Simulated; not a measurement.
Single-point calculation of MgI2

- system: MgI2 (R3m, 3 atoms in the cell)
- method: DFT, HSE06, plane waves, PAW (unnamed code)

The structure was built on a prototype by a generator. The run did not end well. The geometry comes from this level: r2scan-rvv10 (a point of a series of strains). It belongs to a series of runs on one base structure; here: uniaxial_z strain +1.5%.

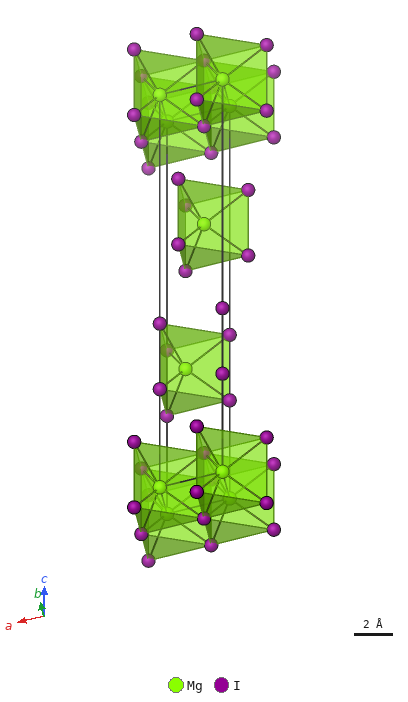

The input geometry (polyhedral view of the cell 3 times as large as that of the calculation, set on its symmetry axes, seen at an oblique angle; polyhedra are completed across the faces of the cell).

### Input file
```yaml
crystal:
  lattice:
    - [2.027477379, 1.1705646105, 7.3642549727]
    - [-2.027477379, 1.1705646105, 7.3642549727]
    - [0.0, -2.3411292211, 7.3642549727]
  atoms:
    - { symbol: Mg, position: [-7.7192e-06, -7.7192e-06, -7.7192e-06] }
    - { symbol: I, position: [0.4168126133, 0.4168126133, 0.4168126133] }
    - { symbol: I, position: [0.2498617726, 0.2498617726, 0.2498617726] }
kpoints:
  mp_grid: { grid: [6, 6, 6] }
  band_path:
    path:
      - [0.0, 0.0, 0.0]
      - [-0.5, -0.5, -0.5]
      - [-0.5, -0.1840196429, -0.8159803571]
      - [-0.1840196429, 0.1840196429, -0.5]
      - [0.0, 0.0, -0.5]
      - [0.0, 0.3420098215, -0.3420098215]
      - [-0.3420098215, 0.0, -0.6579901785]
      - [-0.5, 0.0, -0.5]
      - [-0.114583, -0.114583, 0.40625]
    npoints: 1
hamiltonian:
  xc: hse06
scf:
  occupations: { method: fixed }
  n_extra_bands: 4
output:
  forces: true
  stress: true
  eigenvalues: true
```

Machine: 4 threads of Arm Neoverse N1, 98 GiB of memory available, shared host.

Command:
```bash
dft run input.yaml --threads 4 --pin off --max-ram 3686MiB --backend cpu --events-out ev --progress --plain --runs-dir out
```

### The program's output
```
Warning: output.stress: scf.convergence.dr2_threshold = 1e-7 eV (the SCF's general default) is looser than the 3e-10 eV advised for a printed stress (1e-10 eV for each atom of the cell: 3). What an SCF threshold leaves in a stress goes as its square root, and in the free energy as the threshold itself, and one threshold admits the most on a small cell: of the crystals measured, under no hybrid functional and no lock of the moments, on runs that ended without the residual-converged pass, on stresses that held no estimate of that error, the worst erred by over 100 MPa in a component at 1e-7 eV an atom and by under 5 at 1e-10. Set scf.convergence.dr2_threshold to 3e-10 eV or tighter. The threshold is an SCF's pass mark: one that does not reach it within its budget of iterations ends unconverged, or closes short of it on a stop that the run arms, and scf.convergence.dr2_threshold's page says what that costs each kind of run
Warning: output.stress: scf.exx.energy_threshold = 1e-6 eV is looser than the 3e-8 eV advised for a stress under a hybrid functional (1e-8 eV for each atom of the cell: 3). Every SCF of the exchange loop can meet its threshold on dr2 while the loop round them stops early: no threshold on dr2 bounds what that leaves in the stress. Set scf.exx.energy_threshold to 3e-8 eV or tighter. The threshold is the loop's pass mark: a loop that does not reach it within its budget of cycles ends unconverged, and scf.exx.energy_threshold's page has the law
basis.fft_grid_basis auto: the FFT boxes are laid along the combinations [[1, 0, -1], [0, 1, -1], [0, 0, 1]] of the cell's own vectors, 4.055, 4.055 and 7.727 Å long. The dense box has 30×30×54 points. Along the cell's own vectors, as sized, it would have 54×54×54, 3.24 times as many. Of the 6 symmetry operations that the crystal satisfies within crystal.symmetry.tolerance (time reversal apart; of a slab, those that keep its plane) the dense box along the cell's own vectors carries 6, and the one as laid loses 4 of those. basis.fft_grid_basis: typed keeps the cell's own vectors: state it where this run's energies or levels are differenced outside the engine with another run's, or held beside a run that keeps those vectors.
scf.n_extra_bands = 4 over 22 filled bands (N_el = 44.0): the run solves 26 bands
Engine: dft, aarch64-unknown-linux-gnu
Pseudopotentials: kind: paw
Pseudopotential: Mg, paw, valence charge 10, recommended cutoff 420 eV (normal), Mg.paw
Pseudopotential: I, paw, valence charge 17, recommended cutoff 420 eV (normal), I.paw
Functional definition: HSE06
  parameter a = 0.25
  parameter omega = 0.11/bohr
  exchange = pbe_x - a*pbe_x_sr(omega) + a*exact_x_sr(omega)
  correlation = pbe_c
davidson cushion auto → on  (no smearing: the cushion is to keep the highest requested band from converging to the state above it; pin scf.eigensolver.cushion to override)
Crystal: 3 atoms, lattice volume = 104.865 Å³
Basis set: ecut = 420 eV, 2029 PW (Γ), FFT grids on a1−a3, a2−a3, a3, exchange–correlation on 60×60×108 points (8 copies of the dense FFT grid, shifted against one another)
Bands: 26, of which v1, the nominal top of the filled ones, is band 22 counted from 1 (21 counted from 0)
Symmetry: 6 space group operations
Space group: R3m (ITA 160), of the structure as read, at distance tolerance 4.7e-5 Å
k-points: 32 of 216 (time reversal used)
Non-local potential: Mg, projectors of the file, l = 0: 3, l = 1: 2, l = 2: 1
Non-local potential: I, projectors of the file, l = 0: 2, l = 1: 2, l = 2: 2, l = 3: 2
PAW form: soft (Blöchl's): semilocal exchange-correlation on the pseudo side does not see the compensation charge
PAW frozen core: Mg, regenerated for the run's functional, and the local potential with it (the file was generated under x = pbe(κ = 0.804, μ = 0.2195149727645171), c = pbe(β = 0.06672455060314922))
PAW frozen core: I, regenerated for the run's functional, and the local potential with it (the file was generated under x = pbe(κ = 0.804, μ = 0.2195149727645171), c = pbe(β = 0.06672455060314922))
PAW one-centre angular grid: Mg, 110 points (default); XC on 96 Gauss nodes
PAW one-centre angular grid: I, 590 points (default); XC on 96 Gauss nodes
Initial density: superposition of atomic densities (neutral atoms: chi_scale 0, normalization atom), corrected by the library's trained network
Initial wavefunctions: pseudopotential atomic-orbital guess
Functional: x = pbe(κ = 0.804, μ = 0.2195149727645171), c = pbe(β = 0.06672455060314922), warm-up for x = pbe(κ = 0.804, μ = 0.2195149727645171) + 0.25 (exact − pbe) at short range (hse, ω = 0.20786987370883472 Å⁻¹), c = pbe(β = 0.06672455060314922); HSE06 as pw.x's `hse` composes it (authors' and Libxc's form: `xc: wpbeh`)
SCF iter   1: F=—  HF=-16952.316172 eV  |F-HF|=—  |Δ(HF+E_count)|=         —  Δρ=1.11e-3  dr2=1.34e-3  ethr=1.77e-3  ⟨swp⟩=10.3  Hψ=3693  notcnv=0
preconditioner: auto → none  [insulator: Δε(μ)=2.760 eV  Ē_g=9.523 eV  n_scr=28 (ndim 8)  ℏωp=14.5 eV  f_vac=0.099]
SCF iter   2: F=-16952.317367 eV  HF=-16952.317488 eV  |F-HF|=1.21e-4  |Δ(HF+E_count)|=   1.32e-3  Δρ=6.20e-4  dr2=5.99e-4  ethr=3.05e-6  ⟨swp⟩=5.5  Hψ=3006  notcnv=0  defer=10
SCF 1 stopped early in 2 iterations: F = -16952.317367 eV  dr2 = 5.99e-4
  greatest PAW one-centre occupation: 1.000 electrons in one spin orbital (limit 2), on the Mg atom at site 0 (counted from 0), in its partial waves of l = 0
Initial density: handed on by an earlier stage of this run
Initial wavefunctions: those handed on with the density
Functional: x = pbe(κ = 0.804, μ = 0.2195149727645171) + 0.25 (exact − pbe) at short range (hse, ω = 0.20786987370883472 Å⁻¹), c = pbe(β = 0.06672455060314922); HSE06 as pw.x's `hse` composes it (authors' and Libxc's form: `xc: wpbeh`)
Exchange kernel: α = 0.2500, screened, ω = 0.2079 Å⁻¹, Wigner–Seitz truncation, v(0) = 1046.8077 eV·Å³, q-mesh 6×6×6, nearest image of the exchange supercell L = 24.33 Å, pair-density grid 24×24×50, without the augmentation charges, whose exchange is taken in its separable form by FFT convolution over the k-point mesh (the finest that the files' search goes to), smooth part of the exact exchange by density-matrix convolution
Frozen-core exchange: fock
SCF iter   1: F=—  HF=-16962.189622 eV  |F-HF|=—  |Δ(HF+E_count)|=         —  Δρ=2.62e-3  dr2=1.63e-2  ethr=1.36e-5  ⟨swp⟩=6.2  Hψ=3705  notcnv=0
preconditioner: auto → none  [insulator: Δε(μ)=3.643 eV  Ē_g=10.875 eV  n_scr=28 (ndim 8)  ℏωp=14.5 eV  f_vac=0.099]
SCF iter   2: F=—  HF=-16962.186257 eV  |F-HF|=—  |Δ(HF+E_count)|=   3.37e-3  Δρ=1.34e-3  dr2=6.96e-3  ethr=1.36e-5  ⟨swp⟩=4.1  Hψ=2514  notcnv=0
iter 3 solved again at ethr=1.08e-6 eV; its pass at ethr=1.25e-5 eV (dr2=4.76e-4 eV) is discarded
SCF iter   3: F=—  HF=-16962.184957 eV  |F-HF|=—  |Δ(HF+E_count)|=   1.30e-3  Δρ=6.11e-4  dr2=9.89e-4  ethr=1.08e-6  ⟨swp⟩=2.9  Hψ=4021  notcnv=0
SCF iter   4: F=—  HF=-16962.189982 eV  |F-HF|=—  |Δ(HF+E_count)|=   5.03e-3  Δρ=4.33e-4  dr2=1.85e-4  ethr=1.08e-6  ⟨swp⟩=4.0  Hψ=2833  notcnv=0
SCF iter   5: F=—  HF=-16962.189951 eV  |F-HF|=—  |Δ(HF+E_count)|=   3.08e-5  Δρ=1.42e-4  dr2=2.05e-5  ethr=3.91e-7  ⟨swp⟩=3.0  Hψ=2073  notcnv=0
SCF iter   6: F=—  HF=-16962.190018 eV  |F-HF|=—  |Δ(HF+E_count)|=   6.66e-5  Δρ=5.99e-5  dr2=6.44e-6  ethr=3.20e-8  ⟨swp⟩=4.3  Hψ=2428  notcnv=0
SCF iter   7: F=-16962.190017 eV  HF=-16962.190017 eV  |F-HF|=1.53e-7  |Δ(HF+E_count)|=   1.27e-6  Δρ=8.31e-6  dr2=3.78e-7  ethr=1.40e-8  ⟨swp⟩=3.0  Hψ=2097  notcnv=0
SCF 2 stopped early in 7 iterations: F = -16962.190017 eV  dr2 = 3.78e-7
  Residual-converged pass: ⟨swp⟩=4.0  Hψ=2676  notcnv=0  max |occ|·‖R‖ = 6.2e-6 eV (tolerance 6.7e-6 eV)  dr2=3.66e-7  dr2_onsite=1.26e-8  max |Δocc| = 0.0e0
hybrid outer 1: dexx = +5.550e-3 eV, tail = 3.89e-5 eV
Exchange kernel: α = 0.2500, screened, ω = 0.2079 Å⁻¹, Wigner–Seitz truncation, v(0) = 1046.8077 eV·Å³, q-mesh 6×6×6, nearest image of the exchange supercell L = 24.33 Å, pair-density grid 24×24×50, without the augmentation charges, whose exchange is taken in its separable form by FFT convolution over the k-point mesh (the finest that the files' search goes to), smooth part of the exact exchange by density-matrix convolution
Frozen-core exchange: fock
SCF iter   1: F=—  HF=-16962.189907 eV  |F-HF|=—  |Δ(HF+E_count)|=         —  Δρ=2.93e-5  dr2=1.30e-6  ethr=4.42e-7  ⟨swp⟩=3.0  Hψ=1905  notcnv=0
preconditioner: auto → none  [insulator: Δε(μ)=3.626 eV  Ē_g=10.851 eV  n_scr=28 (ndim 8)  ℏωp=14.5 eV  f_vac=0.103]
SCF iter   2: F=—  HF=-16962.189907 eV  |F-HF|=—  |Δ(HF+E_count)|=   2.72e-7  Δρ=1.46e-5  dr2=1.09e-7  ethr=2.31e-9  ⟨swp⟩=4.2  Hψ=2856  notcnv=0
SCF iter   3: F=—  HF=-16962.189907 eV  |F-HF|=—  |Δ(HF+E_count)|=   2.43e-7  Δρ=4.88e-6  dr2=1.58e-8  ethr=1.79e-10  ⟨swp⟩=4.9  Hψ=2668  notcnv=0  defer=6
SCF iter   4: F=—  HF=-16962.189907 eV  |F-HF|=—  |Δ(HF+E_count)|=   2.71e-9  Δρ=1.13e-6  dr2=1.43e-9  ethr=3.09e-11  ⟨swp⟩=3.0  Hψ=2095  notcnv=0
SCF iter   5: F=-16962.189907 eV  HF=-16962.189907 eV  |F-HF|=2.07e-10  |Δ(HF+E_count)|=   2.92e-9  Δρ=4.46e-7  dr2=2.97e-10  ethr=2.43e-12  ⟨swp⟩=5.3  Hψ=2701  notcnv=0  defer=13
SCF 3 converged in 5 iterations: F = -16962.189907 eV  dr2 = 2.97e-10
  Residual-converged pass: ⟨swp⟩=3.0  Hψ=2066  notcnv=0  max |occ|·‖R‖ = 4.8e-7 eV (tolerance 5.4e-7 eV)  dr2=2.92e-10  dr2_onsite=1.97e-11  max |Δocc| = 0.0e0
hybrid outer 2: dexx = +3.029e-7 eV, tail = 1.76e-8 eV, Δε = 2.87e-3 eV (about 1.12e-4 eV left of the loop's levels), ΔF = 1.10e-2 eV/Å (tail 2.00e-3)
Exchange kernel: α = 0.2500, screened, ω = 0.2079 Å⁻¹, Wigner–Seitz truncation, v(0) = 1046.8077 eV·Å³, q-mesh 6×6×6, nearest image of the exchange supercell L = 24.33 Å, pair-density grid 24×24×50, without the augmentation charges, whose exchange is taken in its separable form by FFT convolution over the k-point mesh (the finest that the files' search goes to), smooth part of the exact exchange by density-matrix convolution
Frozen-core exchange: fock
SCF iter   1: F=—  HF=-16962.189907 eV  |F-HF|=—  |Δ(HF+E_count)|=         —  Δρ=9.20e-7  dr2=8.16e-10  ethr=2.00e-10  ⟨swp⟩=4.1  Hψ=1962  notcnv=0
SCF iter   2: F=-16962.189907 eV  HF=-16962.189907 eV  |F-HF|=7.28e-11  |Δ(HF+E_count)|=  1.78e-10  Δρ=3.69e-7  dr2=1.06e-10  ethr=1.82e-12  ⟨swp⟩=4.0  Hψ=2777  notcnv=0
SCF 4 converged in 2 iterations: F = -16962.189907 eV  dr2 = 1.06e-10
  Residual-converged pass: ⟨swp⟩=3.0  Hψ=1990  notcnv=0  max |occ|·‖R‖ = 5.6e-7 eV (tolerance 5.6e-7 eV)  dr2=1.08e-10  dr2_onsite=1.89e-11  max |Δocc| = 0.0e0
```

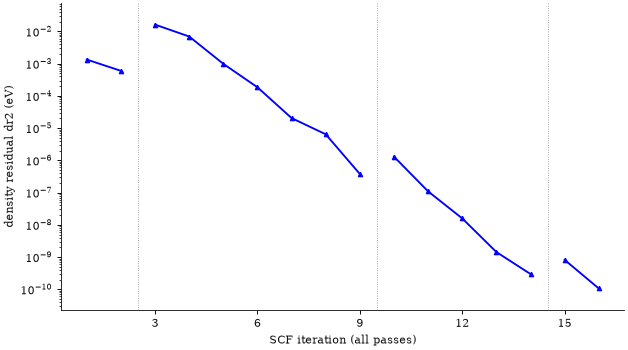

Convergence of the self-consistent field: density residual dr2 against the SCF iteration. The run starts with a semilocal functional; after that each stretch between dotted lines is one SCF of the hybrid functional between two exact rebuilds of the exchange operator by the outer loop. Early passes are stopped at a loose threshold. The passes take 2, 7, 5 and 2 iterations.

```
hybrid outer 3: dexx = +1.727e-10 eV, tail = 2.56e-10 eV, Δε = 3.62e-5 eV (about 9.77e-6 eV left of the loop's levels), ΔF = 3.13e-4 eV/Å (tail 1.53e-4)
NSCF: frozen V_eff on 9 k-points
```

### What the run reported

- outcome: stopped at the time limit
- space group (tolerance 0.01 Å): R3m (160)
- wall time: 3.5 min (CPU time 13 min)
- peak memory: 2.8 GiB

### Diagnosis

The run was cut off by its time limit, so the output is incomplete. Warnings of the run: the exchange loop's threshold is looser than advised for the stress; the SCF threshold is looser than advised for the printed stress.
